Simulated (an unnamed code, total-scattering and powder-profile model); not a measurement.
# Cr₂Ga: G(r) from the structure

Space group I4/mcm (no. 140), a = 5.7276 Å, c = 4.8496 Å.

```
site  atom       x       y    z
  4a    Ga       0       0  3/4
  8h    Cr  0.1250  0.3750  1/2
```

The structure is made up (other elements in a known structure type) and was relaxed with DFT (PBE) in that symmetry; it need not be stable.

G(r) = 4πr[ρ(r) − ρ₀] is calculated in real space: each pair gives a Gaussian of variance (Ui + Uj)(1 − δ₂/r² + Qbroad²r²) and weight bi bj/⟨b⟩², damped by exp(−(Qdamp r)²/2) and cut at Qmax. Settings: X-ray weights (bi = Z), Uiso Ga 0.0054, Cr 0.0058 Å², Qmax 18 Å⁻¹, Qdamp 0.04 Å⁻¹, Qbroad 0 Å⁻¹, δ₂ 2 Å², r up to 15.0 Å.

Q: Where are the maxima of G(r), and which pairs make the first ones?

| maximum (Å) | G (Å⁻²) | heaviest pairs near it |
| --- | --- | --- |
| 2.04 | -0.5 | Cr–Cr 2.024 Å, 1 per Cr on average |
| 2.56 | 6.9 | Ga–Cr 2.568 Å, 8 per Ga on average |
| 3.19 | 0.5 | Cr–Cr 3.160 to 3.202 Å, 6 per Cr on average |
| 3.87 | 2.0 | Ga–Cr 3.846 Å, 8 per Ga on average |
| 4.29 | 1.3 | Ga–Cr 4.284 Å, 8 per Ga on average |

Weights bi bj/⟨b⟩² an atom pair: Ga–Ga 1.39, Ga–Cr 1.07, Cr–Cr 0.83.

Further pairs under 3.3 Å, not among the heaviest above: Ga–Ga 2.425 Å, 2 per Ga; Cr–Cr 2.816 Å, 4 per Cr.

Maxima of clear prominence from the shortest distance on, r in Å (G in Å⁻²): 2.04 (-0.5), 2.56 (6.9), 3.19 (0.5), 3.87 (2.0), 4.29 (1.3), 4.74 (3.6), 5.14 (3.2), 5.69 (1.2), 6.37 (4.8), 7.07 (1.8), 7.55 (5.0), 8.23 (1.4), 8.67 (1.3), 9.41 (9.5), 10.15 (2.6), 11.18 (4.0), 11.59 (2.9), 12.47 (2.8), 13.21 (-0.6), 13.67 (3.7), 14.17 (1.8).

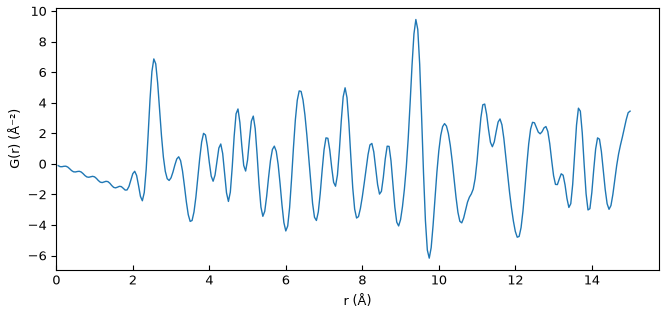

Measured cost: 75 s on 4 threads of Arm Neoverse V2, shared host (unnamed code, cell relaxation, PBE, spin-polarised, Cr2Ga, 6 atoms, k-mesh 7×7×7, cutoff 420 eV).

[Logs are printed without paths, hosts, clocks, repeated set-up lines and the standing remarks that a program may print on its own settings, such as how far it seeks lower states.]

[A formula made up here can match a known compound.]
